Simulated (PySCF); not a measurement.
```xyz
19

C     1.2871   -0.3415   -0.8718
C     0.9822   -1.3575    0.0526
C     0.9064   -1.1718    1.4344
B     0.0102    0.0968    0.3908
O     0.4326    1.2916    0.9884
C     0.1743    2.4605    0.2670
O    -1.3487   -0.0002    0.0909
C    -1.9202   -0.9566   -0.7314
H     2.0501    0.4077   -0.6519
H     1.0777   -0.5357   -1.9253
H     0.3813   -2.1854   -0.3433
H     0.3748   -1.9170    2.0276
H     1.5723   -0.4878    1.9618
H    -0.8913    2.5457   -0.0073
H     0.7698    2.5070   -0.6670
H     0.4466    3.3258    0.8898
H    -1.9054   -1.9692   -0.2813
H    -1.4245   -1.0185   -1.7201
H    -2.9752   -0.6939   -0.9038
```

Geometry: PBE0-D3(BJ)/def2-SVP.

All numbers below come from PySCF, revPBE/pcSseg-1, SCF density, gas phase, non-relativistic.

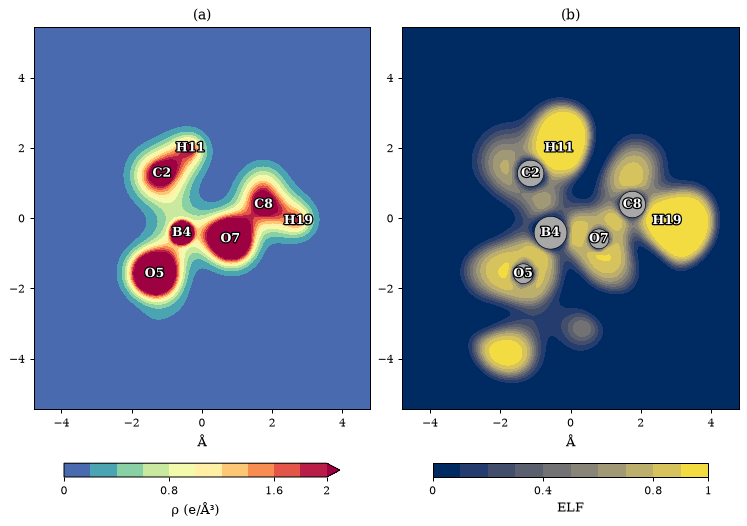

C$_{5}$H$_{11}$BO$_{2}$ (SMILES C=CCB(OC)OC). (a) electron density; (b) electron localisation function on the plane of atoms C2, B4 and O5. Grey discs cover the atomic cores in the ELF map.

**Interpret the plot.**

The plane passes through C, B, O and H nuclei.
C–O (1.38 Å): ρ is about 2.1 e/Å³ halfway, with its minimum of 1.8 e/Å³ about 0.5 Å from C; the ELF peaks at about 0.90 between the atoms, as expected for a shared but strongly polarised pair.
B–O (1.39 Å): ρ at the midpoint is about 1.9 e/Å³; the ELF peaks at about 0.90 between the atoms (a shared but strongly polarised pair).
C–B (1.78 Å): ρ at the midpoint is about 0.77 e/Å³; the ELF peaks at about 0.65 between the atoms.
C–H (1.10 Å): ρ at the midpoint is about 2 e/Å³; the ELF climbs to about 1 towards the hydrogen, as it does in any bond to H (a covalent bond by its length).
The ELF also peaks beside O5 and O7, away from the bonds: lone-pair regions.

The revPBE/pcSseg-1 NMR shielding run behind this (19 atoms in its input) took 41 s on one thread of Arm Neoverse V2, with a peak memory of 0.71 GiB. The host was shared with other jobs, which can slow a run.
